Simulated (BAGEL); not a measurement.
**CH7BSi2 (SMILES CB1[SiH2][SiH2]1) at RI-MP2/6-31G(d) (density fitting with cc-pvqz-jkfit, spherical functions)**

Aim: the energy change on altering one bond length of CH7BSi2 at RI-MP2/6-31G* (density fitting with cc-pvqz-jkfit, spherical functions), from 2 runs. 

The calculation is run with BAGEL 1.2.2.

1 further run of the same task is left out (set aside as unsound or not needed).

**1. Starting point**

CH7BSi2: 11 atoms, total charge 0, spin state singlet. As SMILES, `CB1[SiH2][SiH2]1`. The coordinates come from a PBE0-D4/def2-TZVP relaxation.

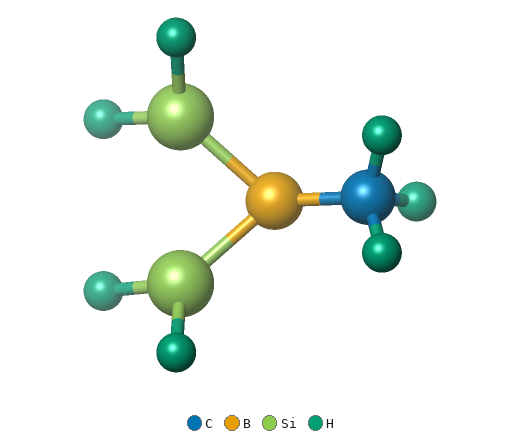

The structure, seen from a chosen angle (carbon blue, boron amber, silicon green, hydrogen teal).

**2. The energy at RI-MP2/6-31G(d) (density fitting with cc-pvqz-jkfit, spherical functions)**

Input file input.json:

```json
{ "bagel" : [

{
  "title" : "molecule",
  "basis" : "6-31gs.json",
  "df_basis" : "cc-pvqz-jkfit",
  "angstrom" : "true",
  "geometry" : [
    { "atom" : "C", "xyz" : [   -0.263900,    1.793500,    0.099500 ] },
    { "atom" : "B", "xyz" : [   -0.450600,    0.243000,   -0.016600 ] },
    { "atom" : "Si", "xyz" : [    0.018800,   -1.148600,    1.199400 ] },
    { "atom" : "Si", "xyz" : [    0.210300,   -0.982900,   -1.318800 ] },
    { "atom" : "H", "xyz" : [    0.165600,    2.121800,    1.048800 ] },
    { "atom" : "H", "xyz" : [   -1.271300,    2.229100,    0.051100 ] },
    { "atom" : "H", "xyz" : [    0.301000,    2.238000,   -0.723000 ] },
    { "atom" : "H", "xyz" : [   -0.479200,   -2.541300,    1.107000 ] },
    { "atom" : "H", "xyz" : [    0.876900,   -0.975400,    2.403900 ] },
    { "atom" : "H", "xyz" : [    1.239000,   -0.662800,   -2.346600 ] },
    { "atom" : "H", "xyz" : [   -0.281200,   -2.371200,   -1.484200 ] }
  ]
},
{
  "title" : "hf"
},
{
  "title" : "mp2",
  "ncore" : 12
}

]}
```

The basis set 6-31G* is read from a file made from the Basis Set Exchange's data (not shown).

Launch:

```console
$ BAGEL_NUM_THREADS=1 BAGEL input.json > input.out
```

Log:

```text
* using 1 threads per process

  ===============================================================
  ===============================================================

  *** Geometry ***

  { "atom" : "C", "xyz" : [     -0.498699,      3.389224,      0.188028 ] },
  { "atom" : "B", "xyz" : [     -0.851511,      0.459203,     -0.031369 ] },
  { "atom" : "Si", "xyz" : [      0.035527,     -2.170539,      2.266538 ] },
  { "atom" : "Si", "xyz" : [      0.397409,     -1.857412,     -2.492171 ] },
  { "atom" : "H", "xyz" : [      0.312939,      4.009621,      1.981945 ] },
  { "atom" : "H", "xyz" : [     -2.402409,      4.212389,      0.096565 ] },
  { "atom" : "H", "xyz" : [      0.568808,      4.229207,     -1.366272 ] },
  { "atom" : "H", "xyz" : [     -0.905557,     -4.802361,      2.091927 ] },
  { "atom" : "H", "xyz" : [      1.657101,     -1.843239,      4.542713 ] },
  { "atom" : "H", "xyz" : [      2.341371,     -1.252510,     -4.434431 ] },
  { "atom" : "H", "xyz" : [     -0.531391,     -4.480919,     -2.804732 ] },

  Number of auxiliary basis functions:      865

  Since a DF basis is specified, we compute 2- and 3-index integrals:
    o Being stored without compression. Storage requirement is 0.042 GB

  Number of basis functions:       78
  Number of electrons      :       46

    * METHOD: MOLECULE                             0.64

  *** RHF ***

  === Nuclear Repulsion ===
   181.4764284282

      * DIIS with orbital gradients will be used.

  === RHF iteration (6-31gs.json) ===
      0       -644.23522205          0.01470632           0.11
      1       -644.33494794          0.00679364           0.12
      2       -644.35894678          0.00179716           0.10
      3       -644.36134285          0.00027678           0.10
      4       -644.36143701          0.00013303           0.10
      5       -644.36146899          0.00005390           0.10
      6       -644.36147479          0.00001553           0.10
      7       -644.36147527          0.00000346           0.10
      8       -644.36147528          0.00000107           0.10
      9       -644.36147528          0.00000039           0.10
     10       -644.36147528          0.00000013           0.10
     11       -644.36147528          0.00000006           0.11
     12       -644.36147528          0.00000002           0.10
     13       -644.36147528          0.00000001           0.10
    * SCF iteration converged.

    * Permanent dipole moment:
           (    0.050289,    -0.088639,    -0.001458) a.u.

    * METHOD: HF                                   1.67

  *** RHF ***

  === Nuclear Repulsion ===
   181.4764284282

      * DIIS with orbital gradients will be used.

  === RHF iteration (6-31gs.json) ===
      0       -644.36147528          0.00000000           0.10
    * SCF iteration converged.

    * Permanent dipole moment:
           (    0.050290,    -0.088639,    -0.001458) a.u.

  === DF-MP2 calculation ===

    * freezing 12 orbitals
    * 3-index integral transformation done
    * assembly done

      MP2 correlation energy:   -0.3773506326      0.05

      MP2 total energy:       -644.7388259173

    * METHOD: MP2                                  0.26

  ===============================================================
```

It took 2.9 s on 1 thread of Intel Xeon 6975P-C (Granite Rapids), shared host; peak memory 0.18 GiB.

**3. The distorted shape, same level**

Input file input.json:

```json
{ "bagel": [

{
  "title": "molecule",
  "basis": "6-31gs.json",
  "df_basis": "cc-pvqz-jkfit",
  "angstrom": true,
  "geometry": [
    { "atom": "C", "xyz": [   -0.950368,    1.654942,   -0.864084 ] },
    { "atom": "B", "xyz": [   -1.137068,    0.104442,   -0.980184 ] },
    { "atom": "Si", "xyz": [   -0.667668,   -1.287158,    0.235816 ] },
    { "atom": "Si", "xyz": [   -0.476168,   -1.121458,   -2.282384 ] },
    { "atom": "H", "xyz": [   -0.520868,    1.983242,    0.085216 ] },
    { "atom": "H", "xyz": [   -1.957768,    2.090542,   -0.912484 ] },
    { "atom": "H", "xyz": [   -0.385468,    2.099442,   -1.686584 ] },
    { "atom": "H", "xyz": [   -1.165668,   -2.679858,    0.143416 ] },
    { "atom": "H", "xyz": [    0.876900,   -0.975400,    2.403900 ] },
    { "atom": "H", "xyz": [    0.552532,   -0.801358,   -3.310184 ] },
    { "atom": "H", "xyz": [   -0.967668,   -2.509758,   -2.447784 ] }
  ]
},
{
  "title": "hf"
},
{
  "title": "mp2",
  "ncore": 12
}

]}
```

The basis set 6-31G* is read from a file made from the Basis Set Exchange's data (not shown).

Launch:

```console
$ BAGEL_NUM_THREADS=1 BAGEL input.json > input.out
```

Log:

```text
* using 1 threads per process

  ===============================================================
  ===============================================================

  *** Geometry ***

  { "atom" : "C", "xyz" : [     -1.795935,      3.127387,     -1.632882 ] },
  { "atom" : "B", "xyz" : [     -2.148747,      0.197367,     -1.852279 ] },
  { "atom" : "Si", "xyz" : [     -1.261710,     -2.432376,      0.445628 ] },
  { "atom" : "Si", "xyz" : [     -0.899827,     -2.119248,     -4.313081 ] },
  { "atom" : "H", "xyz" : [     -0.984298,      3.747784,      0.161035 ] },
  { "atom" : "H", "xyz" : [     -3.699645,      3.950552,     -1.724345 ] },
  { "atom" : "H", "xyz" : [     -0.728429,      3.967370,     -3.187182 ] },
  { "atom" : "H", "xyz" : [     -2.202793,     -5.064198,      0.271017 ] },
  { "atom" : "H", "xyz" : [      1.657101,     -1.843239,      4.542713 ] },
  { "atom" : "H", "xyz" : [      1.044134,     -1.514347,     -6.255341 ] },
  { "atom" : "H", "xyz" : [     -1.828628,     -4.742755,     -4.625641 ] },

  Number of auxiliary basis functions:      865

  Since a DF basis is specified, we compute 2- and 3-index integrals:
    o Being stored without compression. Storage requirement is 0.042 GB

  Number of basis functions:       78
  Number of electrons      :       46

    * METHOD: MOLECULE                             0.85

  *** RHF ***

  === Nuclear Repulsion ===
   178.2844660444

      * DIIS with orbital gradients will be used.

  === RHF iteration (6-31gs.json) ===
      0       -644.09071234          0.01447885           0.11
      1       -644.19763957          0.00660552           0.11
      2       -644.22164314          0.00184252           0.10
      3       -644.22455258          0.00043569           0.10
      4       -644.22479299          0.00021869           0.10
      5       -644.22489110          0.00008773           0.12
      6       -644.22490968          0.00002623           0.10
      7       -644.22491112          0.00000946           0.10
      8       -644.22491126          0.00000257           0.11
      9       -644.22491128          0.00000104           0.15
     10       -644.22491128          0.00000052           0.12
     11       -644.22491128          0.00000023           0.13
     12       -644.22491128          0.00000010           0.10
     13       -644.22491128          0.00000004           0.10
     14       -644.22491128          0.00000002           0.09
     15       -644.22491128          0.00000001           0.09
    * SCF iteration converged.

    * Permanent dipole moment:
           (    0.497869,    -0.058964,     1.010349) a.u.

    * METHOD: HF                                   1.98

  *** RHF ***

  === Nuclear Repulsion ===
   178.2844660444

      * DIIS with orbital gradients will be used.

  === RHF iteration (6-31gs.json) ===
      0       -644.22491128          0.00000000           0.10
    * SCF iteration converged.

    * Permanent dipole moment:
           (    0.497869,    -0.058964,     1.010348) a.u.

  === DF-MP2 calculation ===

    * freezing 12 orbitals
    * 3-index integral transformation done
    * assembly done

      MP2 correlation energy:   -0.3956711658      0.05

      MP2 total energy:       -644.6205824439

    * METHOD: MP2                                  0.25

  ===============================================================
```

Wall time 3.6 s (1 thread of Intel Xeon 6975P-C (Granite Rapids), shared host); peak memory 0.18 GiB.

**4. What came out**

Level: RI-MP2/6-31G* (density fitting with cc-pvqz-jkfit, spherical functions), 12 core orbitals frozen.

| quantity | value |
| --- | --- |
| first shape: total energy | -644.73883 Eh |
| first shape: correlation energy (12 core orbitals frozen) | -377.4 mEh |
| distorted shape: total energy | -644.62058 Eh |
| distorted shape: correlation energy (12 core orbitals frozen) | -395.7 mEh |
| energy change with the Si3–H9 bond stretched from 1.489 to 2.680 Å | 3.218 eV |

In words: One bond (distorted shape) is far stretched, which a spin-restricted single reference describes badly; perturbation theory on it can break down and give far too much correlation. With the Si3–H9 bond stretched from 1.489 to 2.680 Å the energy rises by 3.22 eV (74 kcal/mol). The first shape isn't relaxed at this level, so the change isn't measured from a minimum. A restricted reference can't describe the breaking bond well at this length.
